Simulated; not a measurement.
System: AlN, space group P6_3mc (No. 186) (cell built by us, not taken from a database).

Input file:
```
crystal:
  lattice:
    - [3.1066937602, 0.0, 0.0]
    - [-1.5533468801, 2.6904757181, 0.0]
    - [0.0, 0.0, 4.9288056364]
  atoms:
    - { symbol: Al, position: [0.3333333333, 0.6666666667, -0.0042619043] }
    - { symbol: Al, position: [0.6666666667, 0.3333333333, 0.4957380957] }
    - { symbol: "N", position: [0.3333333333, 0.6666666667, 0.3792619043] }
    - { symbol: "N", position: [0.6666666667, 0.3333333333, 0.8792619043] }
kpoints:
  mp_grid: { grid: [9, 9, 4] }
hamiltonian:
  xc: r2scan
scf:
  occupations: { method: fixed }
dielectric: {}
```

Run as:
```bash
dft run input.yaml --threads 2 --pin off --max-ram 29491MiB --backend cpu --events-out ev --progress --plain --runs-dir out
```

Method: Born effective charges by linear response at the zone centre, in units of the proton charge, Cartesian axes of the given cell; DFT, r2SCAN, plane waves, PAW. Level: r2SCAN, no spin polarisation.

- periodic directions: 3
- potentials: PAW
- wave cutoff: 500 eV
- k mesh: 9×9×4

Predict the mean Born effective charge of each atom. The cases: Al 1; Al 2; N 1; N 2.

All are equal in size, 2.58 e, and the charges add up to 0.00 e. Al 1, Al 2, N 1 and N 2 are equally anisotropic; for Al 1: its diagonal components run from 2.53 to 2.69 e.

```json
{"atom": "Al 1", "mean Born effective charge (e)": "2.58", "Born charge xx (e)": "2.526", "Born charge zz (e)": "2.688"}
{"atom": "Al 2", "mean Born effective charge (e)": "2.58", "Born charge xx (e)": "2.526", "Born charge zz (e)": "2.688"}
{"atom": "N 1", "mean Born effective charge (e)": "-2.58", "Born charge xx (e)": "-2.526", "Born charge zz (e)": "-2.688"}
{"atom": "N 2", "mean Born effective charge (e)": "-2.58", "Born charge xx (e)": "-2.526", "Born charge zz (e)": "-2.688"}
```

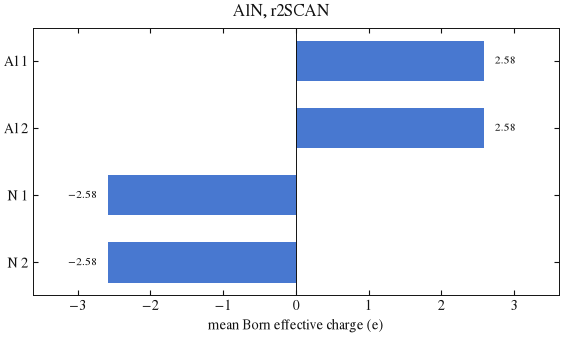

The run behind this (4 atoms in its input) took 33 s of wall time on 2 threads of AMD EPYC 7R13 (Zen 3), with a peak memory of 0.91 GiB. The host was shared, so the time is rough. The program was a development build.
